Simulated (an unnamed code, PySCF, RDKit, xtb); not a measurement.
# CH3F3GeSi: from the formula to a structure, part 3 of 3

Given the formula CH3F3GeSi and nothing else, which arrangement of the atoms is the most stable in the gas at 298.15 K, and what are its properties?

xtb, the unnamed code and PySCF; isolated molecules. Earlier steps stand in the parts before.

## 14. Density, orbitals and dipole (PBE0/def2-SVPD)

input.yaml reads:

```yaml
basis:
  gaussian: {orbitals: def2-SVPD}
crystal:
  periodic: [false, false, false]
  atoms:
    - {symbol: C, position_ang: [0.914126, 2.520643, -0.049472]}
    - {symbol: F, position_ang: [-1.096133, 0.717993, -0.631276]}
    - {symbol: F, position_ang: [0.407653, 0.047274, 1.367808]}
    - {symbol: F, position_ang: [-1.376811, 1.904614, 1.643407]}
    - {symbol: Ge, position_ang: [0.825798, 2.163543, -2.069456]}
    - {symbol: Si, position_ang: [-0.266192, 1.312282, 0.643415]}
    - {symbol: H, position_ang: [1.620934, 0.777902, -1.916090]}
    - {symbol: H, position_ang: [1.923822, 2.325790, 0.345937]}
    - {symbol: H, position_ang: [0.611221, 3.552416, 0.182138]}
hamiltonian: {xc: {name: PBE0}}
output: {forces: true, orbitals: {seedname: orbitals}}
```

The run is started by

```bash
$ dft run input.yaml --threads 2 --pin off --max-ram 4350MiB --events-out events.jsonl --progress --plain --runs-dir runs
```

Standard output, cut to the lines that bear on the results:

```text
Warning: RAYON_NUM_THREADS=2 ignored (pool sized by the plan → 2); use --threads N
Functional definition: PBE0
  name "PBE0"
[...]
1701 factors; integrals over basis functions are off by at most 1.2e-3 eV
[...]
mean field -73601.29609350 eV, -2704.7977426857 hartree, gradient 2.3e-5 eV, S^2 0.000000; 0 other end points of the search recorded, 0 dependent functions left out
[...]
Atom 4 at     0.825798     2.163543    -2.069456 Å, force     0.061774    -0.067561     0.230876 eV/Å
Atom 5 at    -0.266192     1.312282     0.643415 Å, force     0.207729     0.220341    -0.233123 eV/Å
Atom 6 at     1.620934     0.777902    -1.916090 Å, force    -0.064463     0.081883    -0.004563 eV/Å
Atom 7 at     1.923822     2.325790     0.345937 Å, force    -0.030467    -0.006232    -0.000498 eV/Å
Atom 8 at     0.611221     3.552416     0.182138 Å, force     0.001875    -0.042480    -0.005161 eV/Å
Dipole moment:     0.379603     0.380924    -0.149925 e Å
```

It took 6 s on 2 threads of Intel Xeon 6975P-C (Granite Rapids), shared host; peak memory 0.59 GiB.

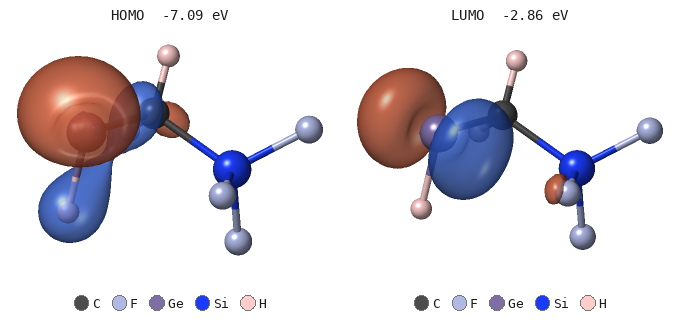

Frontier orbitals of this run, surfaces at ±0.2 Å^-3/2.

## 15. Frequencies after a tight-binding relaxation (GFN2-xTB)

start.xyz reads:

```xyz
9
c475a
C      0.914126     2.520643    -0.049472
F     -1.096133     0.717993    -0.631276
F      0.407653     0.047274     1.367808
F     -1.376811     1.904614     1.643407
Ge     0.825798     2.163543    -2.069456
Si    -0.266192     1.312282     0.643415
H      1.620934     0.777902    -1.916090
H      1.923822     2.325790     0.345937
H      0.611221     3.552416     0.182138
```

The run is started by

```bash
$ xtb start.xyz --gfn 2 --ohess tight
```

Standard output, cut to the lines that bear on the results:

```text
[...]
         ::                     SUMMARY                     ::
         :::::::::::::::::::::::::::::::::::::::::::::::::::::
         :: total energy             -21.694296915809 Eh    ::
         :: gradient norm              0.000291731398 Eh/a0 ::
         :: HOMO-LUMO gap              2.985069868385 eV    ::
         ::.................................................::
         :: SCC energy               -21.789706570392 Eh    ::
         :: -> isotropic ES            0.043224325855 Eh    ::
         :: -> anisotropic ES         -0.001442056068 Eh    ::
         :: -> anisotropic XC         -0.002391448570 Eh    ::
         :: -> dispersion             -0.006644846565 Eh    ::
         :: repulsion energy           0.095409654583 Eh    ::
         :: add. restraining           0.000000000000 Eh    ::
         :: total charge               0.000000000000 e     ::
         :::::::::::::::::::::::::::::::::::::::::::::::::::::
[...]
          | TOTAL ENERGY              -21.694296915810 Eh   |
          | TOTAL ENTHALPY            -21.644975585886 Eh   |
          | TOTAL FREE ENERGY         -21.689194523584 Eh   |
          | GRADIENT NORM               0.000291738158 Eh/α |
[...]
```

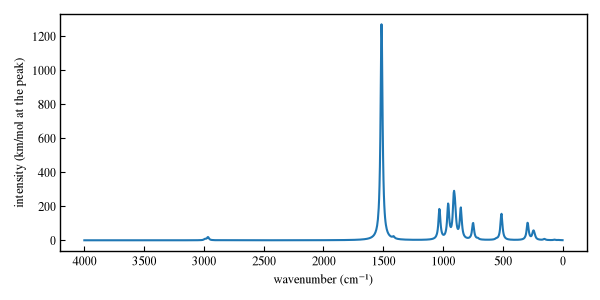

Harmonic infrared spectrum, unscaled, lines broadened by 10 cm⁻¹.

## 16. Electronic excitations (TD-B3LYP/def2-SVPD)

An in-house driver calls PySCF's response routines at TD-B3LYP/def2-SVPD; it has no typed input.

Standard output:

```text
coarse grid: 42328 points
cycle   1  E = -2705.4301833233  dE = -2.048e-01  |g| = 9.370e-01  |ddm| = 3.903e+00
cycle   2  E = -2705.2549737003  dE =  1.752e-01  |g| = 1.411e+00  |ddm| = 2.128e+00
cycle   3  E = -2705.5779269274  dE = -3.230e-01  |g| = 1.002e-01  |ddm| = 1.120e+00
cycle   4  E = -2705.5794002842  dE = -1.473e-03  |g| = 3.450e-02  |ddm| = 1.329e-01
cycle   5  E = -2705.5796347381  dE = -2.345e-04  |g| = 1.026e-02  |ddm| = 5.036e-02
cycle   6  E = -2705.5796655523  dE = -3.081e-05  |g| = 2.075e-03  |ddm| = 1.621e-02
cycle   7  E = -2705.5796662389  dE = -6.866e-07  |g| = 4.566e-04  |ddm| = 2.470e-03
final grid: 87104 points
cycle   8  E = -2705.5797891931  dE = -8.526e-08  |g| = 7.298e-04  |ddm| = 4.299e-03
cycle   9  E = -2705.5797890685  dE =  1.247e-07  |g| = 1.146e-03  |ddm| = 1.520e-03
cycle  10  E = -2705.5797892795  dE = -2.110e-07  |g| = 8.075e-05  |ddm| = 8.532e-04
cycle  11  E = -2705.5797892805  dE = -1.091e-09  |g| = 1.253e-05  |ddm| = 1.002e-04
cycle  12  E = -2705.5797892806  dE = -1.364e-11  |g| = 4.983e-06  |ddm| = 1.706e-05
converged SCF energy = -2705.5797892806

Static polarisability (au): isotropic 68.981, principal 58.838 64.769 83.336

Singlet excitations
state   eV       nm        f      main configurations
  1   2.9062    426.6   0.01171   H->L 0.99
  2   4.4358    279.5   0.00115   H-1->L 0.99
  3   5.7795    214.5   0.08658   H->L+1 0.97
  4   6.2297    199.0   0.19821   H->L+2 0.92
  5   6.5699    188.7   0.04212   H-2->L 0.91
  6   6.9048    179.6   0.03078   H->L+4 0.93
  7   7.0131    176.8   0.05017   H->L+3 0.91
  8   7.4493    166.4   0.08431   H-1->L+1 0.49, H->L+5 0.42

Triplet excitations (Tamm-Dancoff, eV): 1.8612 4.0139 4.9874
```

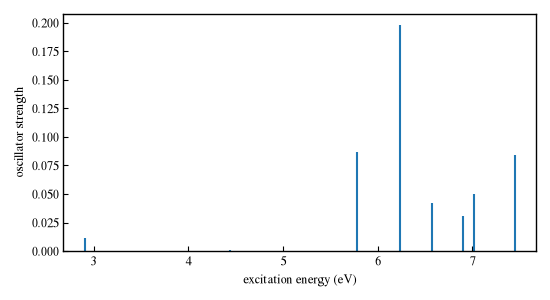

Vertical excitations as sticks.

The roots found:

| excited state | energy (eV) | strength |
| --- | --- | --- |
| 1 | 2.906 | 0.0117 |
| 2 | 4.436 | 0.0011 |
| 3 | 5.779 | 0.0866 |
| 4 | 6.230 | 0.1982 |
| 5 | 6.570 | 0.0421 |
| 6 | 6.905 | 0.0308 |
| 7 | 7.013 | 0.0502 |
| 8 | 7.449 | 0.0843 |

## 17. NMR shieldings (GIAO PBE0/pcSseg-1)

An in-house driver calls PySCF's response routines at GIAO PBE0/pcSseg-1; it has no typed input.

Standard output:

```text
coarse grid: 42328 points
cycle   1  E = -2704.9757264451  dE = -2.730e-01  |g| = 1.173e+00  |ddm| = 2.971e+00
cycle   2  E = -2704.8585084290  dE =  1.172e-01  |g| = 1.454e+00  |ddm| = 1.537e+00
cycle   3  E = -2705.1305917705  dE = -2.721e-01  |g| = 1.324e-01  |ddm| = 8.998e-01
cycle   4  E = -2705.1324774072  dE = -1.886e-03  |g| = 5.595e-02  |ddm| = 8.670e-02
cycle   5  E = -2705.1328863506  dE = -4.089e-04  |g| = 8.561e-03  |ddm| = 4.427e-02
cycle   6  E = -2705.1329055806  dE = -1.923e-05  |g| = 2.419e-03  |ddm| = 1.008e-02
cycle   7  E = -2705.1329067390  dE = -1.158e-06  |g| = 6.139e-04  |ddm| = 2.149e-03
final grid: 87104 points
cycle   8  E = -2705.1329921197  dE = -7.466e-08  |g| = 7.166e-04  |ddm| = 1.563e-03
cycle   9  E = -2705.1329920580  dE =  6.170e-08  |g| = 9.507e-04  |ddm| = 1.057e-03
cycle  10  E = -2705.1329922023  dE = -1.443e-07  |g| = 8.474e-05  |ddm| = 5.776e-04
cycle  11  E = -2705.1329922035  dE = -1.155e-09  |g| = 1.722e-05  |ddm| = 7.238e-05
cycle  12  E = -2705.1329922035  dE = -3.456e-11  |g| = 3.362e-06  |ddm| = 1.229e-05
converged SCF energy = -2705.1329922035

GIAO shielding tensors (ppm)
atom      isotropic    diamagn.    paramagn.     s11        s22        s33       span
  0 C      152.935     260.501    -107.566     81.369    169.959    207.477    126.108
  1 F      320.234     471.500    -151.265    249.528    258.842    452.334    202.807
  2 F      310.919     471.700    -160.781    255.954    272.453    404.350    148.396
  3 F      296.981     468.147    -171.166    236.810    259.190    394.944    158.134
  4 Ge      41.227    2753.212   -2711.985  -1966.331    460.043   1629.968   3596.299
  5 Si     401.883     878.049    -476.166    356.709    391.376    457.564    100.856
  6 H       20.175      28.267      -8.091     14.877     22.299     23.350      8.472
  7 H       28.944      30.856      -1.912     25.441     25.980     35.411      9.970
  8 H       27.888      28.013      -0.125     25.314     26.582     31.769      6.455
```

Isotropic shieldings (absolute, not shifts):

| atoms | shielding (ppm) |
| --- | --- |
| C1 | 152.9 |
| F2 | 320.2 |
| F3 | 310.9 |
| F4 | 297.0 |
| Ge5 | 41.2 |
| Si6 | 401.9 |
| H7 | 20.18 |
| H8 | 28.94 |
| H9 | 27.89 |

## 18. The cation at the same geometry (PBE0/def2-SVPD)

Edit input.yaml of step 14 so:

```diff
@@ -1,3 +1 @@
-basis:
-  gaussian: {orbitals: def2-SVPD}
 crystal:
@@ -14,3 +12,6 @@
     - {symbol: H, position_ang: [0.611221, 3.552416, 0.182138]}
-hamiltonian: {xc: {name: PBE0}}
-output: {forces: true, orbitals: {seedname: orbitals}}
+basis:
+  gaussian: {orbitals: def2-SVPD}
+hamiltonian: {xc: pbe0}
+magnetization: {spin_polarized: true, initial_magnetization: 1}
+total_charge: 1
```

The run is started by

```bash
$ dft run input.yaml --threads 2 --pin off --max-ram 4350MiB --events-out events.jsonl --progress --plain --runs-dir runs
```

Standard output, cut to the lines that bear on the results:

```text
Warning: RAYON_NUM_THREADS=2 ignored (pool sized by the plan → 2); use --threads N
[... 2 set-up lines as earlier in the session ...]
[...]
1605 factors; their error is unknown
[...]
mean field -73592.04614184 eV, -2704.4578132323 hartree, gradient 4.4e-5 eV, S^2 0.754727; 0 other end points of the search recorded, 0 dependent functions left out
reference -73592.04618250 eV, -2704.4578147263 hartree; 41, 40 occupied and 134, 135 virtual orbitals, 1605 factors
Total energy: -73592.04618250 eV, -2704.4578147263 hartree
```

Run time: 8.7 s. Hardware: 2 threads of Intel Xeon 6975P-C (Granite Rapids), shared host; peak memory 0.78 GiB.

Difference from the parent: 9.25 eV.

## 19. The anion at the same geometry (PBE0/def2-SVPD)

Edit input.yaml of step 18 so:

```diff
@@ -13,5 +13,11 @@
 basis:
-  gaussian: {orbitals: def2-SVPD}
-hamiltonian: {xc: pbe0}
-magnetization: {spin_polarized: true, initial_magnetization: 1}
-total_charge: 1
+  gaussian:
+    orbitals: def2-SVPD
+hamiltonian:
+  xc: {name: PBE0}
+scf:
+  lower_state_search: "off"
+magnetization:
+  spin_polarized: true
+  initial_magnetization: 1
+total_charge: -1
```

The run is started by

```bash
$ dft run input.yaml --threads 2 --pin off --max-ram 4350MiB --events-out events.jsonl --progress --plain --runs-dir runs
```

Standard output, cut to the lines that bear on the results:

```text
Warning: RAYON_NUM_THREADS=2 ignored (pool sized by the plan → 2); use --threads N
[... 2 set-up lines as earlier in the session ...]
[...]
1605 factors; their error is unknown
[...]
mean field -73602.29941624 eV, -2704.8346141163 hartree, gradient 9.8e-6 eV, S^2 0.755221; 0 other end points of the search recorded, 0 dependent functions left out
reference -73602.29945531 eV, -2704.8346155524 hartree; 42, 41 occupied and 133, 134 virtual orbitals, 1605 factors
Total energy: -73602.29945531 eV, -2704.8346155524 hartree
Checks for a lower state left out: stability, starts, cluster_reference, orbital_swaps, neighbouring_geometries, increment
```

Wall time 6.3 s (2 threads of Intel Xeon 6975P-C (Granite Rapids), shared host); peak memory 0.67 GiB.

Parent less the species with the added electron: 1.00 eV.

## 20. The triplet at the same geometry (PBE0/def2-SVPD)

Edit input.yaml of step 19 so:

```diff
@@ -13,11 +13,4 @@
 basis:
-  gaussian:
-    orbitals: def2-SVPD
-hamiltonian:
-  xc: {name: PBE0}
-scf:
-  lower_state_search: "off"
-magnetization:
-  spin_polarized: true
-  initial_magnetization: 1
-total_charge: -1
+  gaussian: {orbitals: def2-SVPD}
+magnetization: {spin_polarized: true, initial_magnetization: 2}
+hamiltonian: {xc: {name: PBE0}}
```

The run is started by

```bash
$ dft run input.yaml --threads 2 --pin off --max-ram 4350MiB --events-out events.jsonl --progress --plain --runs-dir runs
```

Standard output, cut to the lines that bear on the results:

```text
Warning: RAYON_NUM_THREADS=2 ignored (pool sized by the plan → 2); use --threads N
[... 2 set-up lines as earlier in the session ...]
[...]
1605 factors; their error is unknown
[...]
mean field -73599.48605540 eV, -2704.7312250127 hartree, gradient 6.1e-5 eV, S^2 2.002612; 0 other end points of the search recorded, 0 dependent functions left out
reference -73599.48609303 eV, -2704.7312263954 hartree; 42, 40 occupied and 133, 135 virtual orbitals, 1605 factors
Total energy: -73599.48609303 eV, -2704.7312263954 hartree
```

Run time: 7.2 s. Hardware: 2 threads of Intel Xeon 6975P-C (Granite Rapids), shared host; peak memory 0.78 GiB.

It lies 1.81 eV above the singlet.

## 21. Summary of results

The summary covers parts 1 to 3.

| quantity | value |
| --- | --- |
| lowest structure found | [F][Si]([F])([F])[CH2][GeH] ‡, singlet, C1 |
| next finalist | [F][Ge][CH2][SiH]([F])[F] ‡, singlet, 9.0 kcal/mol higher in G |
| share at equilibrium, among the finalists | 100.0 % |
| funnel | 108 starts, 90 minima at GFN2-xTB, 8 screening runs, 4 rescued, 3 relaxed, 3 ranked |
| harmonic wavenumbers, lowest and highest (B3LYP-D3(BJ)/def2-SVP) | 44 and 3145 cm⁻¹ |
| rotational constants, same geometry | 0.1272, 0.03148, 0.03127 cm⁻¹ |
| dipole moment (PBE0/def2-SVPD) | 2.68 D |
| HOMO energy (PBE0/def2-SVPD) | -7.09 eV |
| LUMO energy (PBE0/def2-SVPD) | -2.86 eV |
| HOMO–LUMO gap (PBE0/def2-SVPD) | 4.23 eV |
| lowest excitation (TD-B3LYP/def2-SVPD) | 2.91 eV (f = 0.012) |
| strongest of the states computed, same level | 6.23 eV (f = 0.198) |
| lowest triplet excitation, same level, Tamm-Dancoff | 1.86 eV |
| vertical ionisation energy | 9.25 eV |
| vertical electron affinity | 1.00 eV |
| vertical triplet less singlet | +1.81 eV |

In words: `[F][Si]([F])([F])[CH2][GeH]` ‡ comes out lowest. The margin of 9.0 kcal/mol over the next finalist is beyond the usual error of the last level; it says nothing of structures that weren't ranked. r2SCAN-D4/def2-SVP, B3LYP-D3(BJ)/def2-SVP, HF/def2-SVP and MP2/def2-SVP already put its bonding pattern lowest among the structures in one piece. The search is not exhaustive (a finite list of starts, one conformer a finalist), so a lower isomer can't be ruled out. Patterns outside the rules of the enumeration were met only by chance.

‡ marks the bonded skeleton alone, with all bonds drawn single: no Lewis structure was assigned that passes a check against the bond lengths.
